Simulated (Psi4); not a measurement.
Single-point calculation of C$_{2}$H$_{3}$FGa

C$_{2}$H$_{3}$FGa, multiplicity 2, computed with MP2/def2-SVP, UHF (Psi4 1.11).

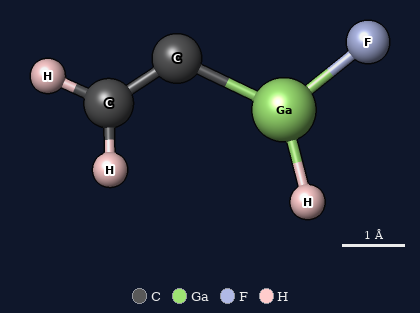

Fig. 1: The structure (ball-and-stick view, seen on its broad side). Sticks mark near contacts. Bond lengths as drawn: C–C 1.33 Å, C–Ga 1.94 Å, C–H 1.09 Å, F–Ga 1.76 Å and Ga–H 1.56 Å.

**Input (job.in)**
```
memory 1.6 GB

molecule {
  0 2
  C     -0.837100     1.175400     0.060900
  C      0.342600     0.569500    -0.065000
  Ga     0.481700    -1.360200    -0.007600
  F      2.110500    -2.006100    -0.199600
  H     -1.762100     0.620500     0.200100
  H     -0.941100     2.257800     0.031600
  H     -0.626900    -2.436700     0.182000
  symmetry c1
}

set {
  basis def2-SVP
  reference uhf
  num_frozen_docc 12
}

E, wfn = energy("mp2", return_wfn=True)
```

Hardware: 1 thread of AMD EPYC (Zen 3), 32 GiB of memory available, shared host.

Launched with:
```bash
psi4 -n 1 job.in job.out
```

**Log**
```
Psi4 1.11 release

    SCF Algorithm Type (re)set to DF.

   => Loading Basis Set <=

    Name: DEF2-SVP
    Role: ORBITAL
    Keyword: BASIS

         ---------------------------------------------------------
                                   SCF
                              UHF Reference
                        1 Threads,   1525 MiB Core
         ---------------------------------------------------------

  ==> Geometry <==

    Molecular point group: c1
    Full point group: C1

    Geometry (in Angstrom), charge = 0, multiplicity = 2:

       Center              X                  Y                   Z               Mass
    ------------   -----------------  -----------------  -----------------  -----------------
         C           -1.393940708605     2.136547067066     0.095247681080    12.000000000000
         C           -0.214240708605     1.530647067066    -0.030652318920    12.000000000000
         GA          -0.075140708605    -0.399052932934     0.026747681080    68.925573500000
         F            1.553659291395    -1.044952932934    -0.165252318920    18.998403162730
         H           -2.318940708605     1.581647067066     0.234447681080     1.007825032230
         H           -1.497940708605     3.218947067066     0.065947681080     1.007825032230
         H           -1.183740708605    -1.475552932934     0.216347681080     1.007825032230

  Running in c1 symmetry.

  Rotational constants: A =      0.65996  B =      0.09150  C =      0.08036 [cm^-1]
  Rotational constants: A =  19784.96886  B =   2743.15258  C =   2409.13895 [MHz]
  Nuclear repulsion =  234.175218018539425

  Charge       = 0
  Multiplicity = 2
  Electrons    = 55
  Nalpha       = 28
  Nbeta        = 27

  ==> Algorithm <==

  SCF Algorithm Type is DF.
  DIIS enabled.
  MOM disabled.
  Fractional occupation disabled.
  Guess Type is SAD.
  Energy threshold   = 1.00e-08
  Density threshold  = 1.00e-08
  Integral threshold = 1.00e-12

  ==> Primary Basis <==

  Basis Set: DEF2-SVP
    Blend: DEF2-SVP
    Number of shells: 39
    Number of basis functions: 89
    Number of Cartesian functions: 95
    Spherical Harmonics?: true
    Max angular momentum: 2

   => Loading Basis Set <=

    Name: (DEF2-SVP AUX)
    Role: JKFIT
    Keyword: DF_BASIS_SCF

  ==> Integral Setup <==

  DFHelper Memory: AOs need 0.035 GiB; user supplied 1.118 GiB.
  SCF_SUBTYPE=INCORE selected. In-core MEM_DF algorithm will be used.
  Using in-core AOs.

  ==> MemDFJK: Density-Fitted J/K Matrices <==

    J tasked:                   Yes
    K tasked:                   Yes
    wK tasked:                   No
    Memory [MiB]:              1144
    Algorithm:                 Core
    Schwarz Cutoff:           1E-12
    Mask sparsity (%):       4.7974
    Fitting Condition:        1E-10

   => Auxiliary Basis Set <=

  Basis Set: (DEF2-SVP AUX)
    Blend: DEF2-UNIVERSAL-JKFIT
    Number of shells: 153
    Number of basis functions: 547
    Number of Cartesian functions: 702
    Spherical Harmonics?: true
    Max angular momentum: 5

  Minimum eigenvalue in the overlap matrix is 3.2172194869E-03.
  Reciprocal condition number of the overlap matrix is 6.4501615602E-04.
    Using symmetric orthogonalization.

  ==> Pre-Iterations <==

  SCF Guess: Superposition of Atomic Densities via on-the-fly atomic UHF (no occupation information).

   -------------------------
    Irrep   Nso     Nmo
   -------------------------
     A         89      89
   -------------------------
    Total      89      89
   -------------------------

  ==> Iterations <==

                           Total Energy        Delta E     RMS |[F,P]|

   @DF-UHF iter SAD: -2094.70233788096630   -2.09470e+03   0.00000e+00
   @DF-UHF iter   1: -2098.37169733294013   -3.66936e+00   2.50697e-02 ADIIS/DIIS
   @DF-UHF iter   2: -2098.74872591769554   -3.77029e-01   2.61214e-02 ADIIS/DIIS
   @DF-UHF iter   3: -2099.72837988113088   -9.79654e-01   1.38583e-03 ADIIS/DIIS
   @DF-UHF iter   4: -2099.73641928821189   -8.03941e-03   3.48366e-04 ADIIS/DIIS
   @DF-UHF iter   5: -2099.73737885319451   -9.59565e-04   1.93421e-04 ADIIS/DIIS
   @DF-UHF iter   6: -2099.73797638644874   -5.97533e-04   1.34023e-04 ADIIS/DIIS
   @DF-UHF iter   7: -2099.73856245245588   -5.86066e-04   1.22674e-04 ADIIS/DIIS
   @DF-UHF iter   8: -2099.73952106572233   -9.58613e-04   1.09816e-04 ADIIS/DIIS
   @DF-UHF iter   9: -2099.74136700915278   -1.84594e-03   4.25446e-05 DIIS
   @DF-UHF iter  10: -2099.74136275241881    4.25673e-06   3.27426e-05 DIIS
   @DF-UHF iter  11: -2099.74144322324446   -8.04708e-05   1.04866e-05 DIIS
   @DF-UHF iter  12: -2099.74144495283690   -1.72959e-06   5.64420e-06 DIIS
   @DF-UHF iter  13: -2099.74144643953332   -1.48670e-06   1.63476e-06 DIIS
   @DF-UHF iter  14: -2099.74144651207689   -7.25436e-08   7.52507e-07 DIIS
   @DF-UHF iter  15: -2099.74144652956375   -1.74869e-08   4.09558e-07 DIIS
   @DF-UHF iter  16: -2099.74144653659687   -7.03312e-09   1.66418e-07 DIIS
   @DF-UHF iter  17: -2099.74144653775966   -1.16279e-09   9.58251e-08 DIIS
   @DF-UHF iter  18: -2099.74144653830217   -5.42514e-10   2.68534e-08 DIIS
   @DF-UHF iter  19: -2099.74144653831536   -1.31877e-11   1.18286e-08 DIIS
   @DF-UHF iter  20: -2099.74144653831718   -1.81899e-12   3.38808e-09 DIIS
  Energy and wave function converged.

  ==> Post-Iterations <==

   @Spin Contamination Metric:   2.193725569E-01
   @S^2 Expected:                7.500000000E-01
   @S^2 Observed:                9.693725569E-01
   @S   Expected:                5.000000000E-01
   @S   Observed:                5.000000000E-01

    Orbital Energies [Eh]
    ---------------------

    Alpha Occupied:

       1A   -378.811406     2A    -48.179992     3A    -42.522666
       4A    -42.518880     5A    -42.518337     6A    -26.213282
       7A    -11.267262     8A    -11.252599     9A     -6.423718
      10A     -4.523366    11A     -4.517644    12A     -4.514900
      13A     -1.474244    14A     -1.233216    15A     -1.233015
      16A     -1.228240    17A     -1.228199    18A     -1.221262
      19A     -1.040265    20A     -0.767967    21A     -0.657846
      22A     -0.628721    23A     -0.590448    24A     -0.580953
      25A     -0.544676    26A     -0.503046    27A     -0.424068
      28A     -0.397041

    Alpha Virtual:

      29A      0.058661    30A      0.126953    31A      0.149750
      32A      0.157762    33A      0.217897    34A      0.231745
      35A      0.255604    36A      0.278929    37A      0.414860
      38A      0.435761    39A      0.465338    40A      0.491677
      41A      0.534394    42A      0.560905    43A      0.567116
      44A      0.642172    45A      0.663872    46A      0.691332
      47A      0.742785    48A      0.747315    49A      0.792309
      50A      0.825251    51A      0.875990    52A      0.909003
      53A      0.970103    54A      0.998792    55A      1.097150
      56A      1.207869    57A      1.445899    58A      1.586118
      59A      1.613748    60A      1.629836    61A      1.661538
      62A      1.816304    63A      1.843547    64A      1.904214
      65A      1.927511    66A      1.983544    67A      1.997565
      68A      2.057133    69A      2.076346    70A      2.090231
      71A      2.158321    72A      2.251807    73A      2.367895
      74A      2.396459    75A      2.397372    76A      2.501586
      77A      2.560802    78A      2.590246    79A      2.745363
      80A      2.754536    81A      2.786343    82A      3.107589
      83A      3.225719    84A      3.420620    85A      3.530532
      86A      3.538059    87A      3.558981    88A      3.615024
      89A      3.930051

    Beta Occupied:

       1A   -378.811292     2A    -48.179694     3A    -42.522411
       4A    -42.518556     5A    -42.517912     6A    -26.213651
       7A    -11.267090     8A    -11.230946     9A     -6.423060
      10A     -4.522824    11A     -4.516091    12A     -4.514714
      13A     -1.475264    14A     -1.232036    15A     -1.231951
      16A     -1.227392    17A     -1.225538    18A     -1.220556
      19A     -1.019611    20A     -0.720807    21A     -0.645757
      22A     -0.610453    23A     -0.589352    24A     -0.580155
      25A     -0.520414    26A     -0.463530    27A     -0.413829

    Beta Virtual:

      28A      0.044422    29A      0.084047    30A      0.137470
      31A      0.152979    32A      0.191121    33A      0.218965
      34A      0.233787    35A      0.262120    36A      0.312305
      37A      0.419341    38A      0.444624    39A      0.475308
      40A      0.508347    41A      0.540510    42A      0.580455
      43A      0.585375    44A      0.647781    45A      0.672358
      46A      0.710609    47A      0.726926    48A      0.798125
      49A      0.827622    50A      0.866205    51A      0.877787
      52A      0.908877    53A      1.001955    54A      1.023077
      55A      1.116279    56A      1.213787    57A      1.427686
      58A      1.595521    59A      1.614309    60A      1.630799
      61A      1.665707    62A      1.822987    63A      1.854530
      64A      1.912371    65A      1.938517    66A      2.018433
      67A      2.075743    68A      2.080116    69A      2.083266
      70A      2.106522    71A      2.171012    72A      2.270550
      73A      2.368635    74A      2.397886    75A      2.399119
      76A      2.520377    77A      2.549077    78A      2.610548
      79A      2.750983    80A      2.772206    81A      2.793766
      82A      3.113586    83A      3.228012    84A      3.427891
      85A      3.530440    86A      3.538023    87A      3.558627
      88A      3.614674    89A      3.929735

    Final Occupation by Irrep:
              A
    DOCC [    27 ]
    SOCC [     1 ]
    NA   [    28 ]
    NB   [    27 ]

  @DF-UHF Final Energy: -2099.74144653831718

   => Energetics <=

    Nuclear Repulsion Energy =            234.1752180185394252
    One-Electron Energy =               -3394.4011874172520038
    Two-Electron Energy =                1060.4845228603953728
    Total Energy =                      -2099.7414465383171773

  UHF NO Occupations:
  HONO-2 :   26  A 1.9965405
  HONO-1 :   27  A 1.8915165
  HONO-0 :   28  A 1.0000000
  LUNO+0 :   29  A 0.1084835
  LUNO+1 :   30  A 0.0034595
  LUNO+2 :   31  A 0.0016986
  LUNO+3 :   32  A 0.0009590

Computation Completed

Properties will be evaluated at   0.000000,   0.000000,   0.000000 [a0]

Properties computed using the SCF density matrix

 Multipole Moments:

 ------------------------------------------------------------------------------------
     Multipole            Electronic (a.u.)      Nuclear  (a.u.)        Total (a.u.)
 ------------------------------------------------------------------------------------

 L = 1.  Multiply by 2.5417464519 to convert [e a0] to [Debye]
 Dipole X            :          4.3735326           -5.6618821           -1.2883494
 Dipole Y            :         -6.2760823            6.7141755            0.4380933
 Dipole Z            :         -0.3125727            0.4652930            0.1527203
 Magnitude           :                                                    1.3693405

 ------------------------------------------------------------------------------------

	total time  =          2 seconds =       0.03 minutes

  //>>>>>>>>>>>>>>>>>>>>>>>>>>>>>>>>>>>//
  //               DFMP2               //
  //<<<<<<<<<<<<<<<<<<<<<<<<<<<<<<<<<<<//

   => Loading Basis Set <=

    Name: (DEF2-SVP AUX)
    Role: RIFIT
    Keyword: DF_BASIS_MP2

	 --------------------------------------------------------
	                          DF-MP2
	      2nd-Order Density-Fitted Moller-Plesset Theory
	              UMP2 Wavefunction,   1 Threads

	 --------------------------------------------------------

	 --------------------------------------------------------
	                 NBF =    89, NAUX =   313
	 --------------------------------------------------------
	   CLASS    FOCC     OCC    AOCC    AVIR     VIR    FVIR
	   ALPHA      12      28      16      61      61       0
	    BETA      12      27      15      62      62       0
	 --------------------------------------------------------

	-----------------------------------------------------------
	 ==================> DF-MP2 Energies <====================
	-----------------------------------------------------------
	 Reference Energy          =   -2099.7414465383171773 [Eh]
	 Singles Energy            =      -0.0000000000000000 [Eh]
	 Same-Spin Energy          =      -0.1733307131930023 [Eh]
	 Opposite-Spin Energy      =      -0.4441877821404790 [Eh]
	 Correlation Energy        =      -0.6175184953334814 [Eh]
	 Total Energy              =   -2100.3589650336507475 [Eh]
	-----------------------------------------------------------
	 ================> DF-SCS-MP2 Energies <==================
	-----------------------------------------------------------
	 SCS Same-Spin Scale       =       0.3333333333333333 [-]
	 SCS Opposite-Spin Scale   =       1.2000000000000000 [-]
	 SCS Same-Spin Energy      =      -0.0577769043976674 [Eh]
	 SCS Opposite-Spin Energy  =      -0.5330253385685748 [Eh]
	 SCS Correlation Energy    =      -0.5908022429662423 [Eh]
	 SCS Total Energy          =   -2100.3322487812833970 [Eh]
	-----------------------------------------------------------

	total time  =          1 seconds =       0.02 minutes

    Psi4 run time: 0:00:03.19
```

**Results in brief**

```tsv
quantity	value
outcome	converged
total energy	−2100.358965 hartree
SCF energy	−2099.741447 hartree
MP2 energy	−2100.358965 hartree
correlation energy	−0.617518 hartree
basis functions	89
⟨S²⟩	0.969
wall time	4.5 s
peak memory	0.23 GiB
```

Further notes kept with the run: spin contaminated. ⟨S²⟩ is 0.97 against 0.75 for a pure state: the solution is spin-contaminated.
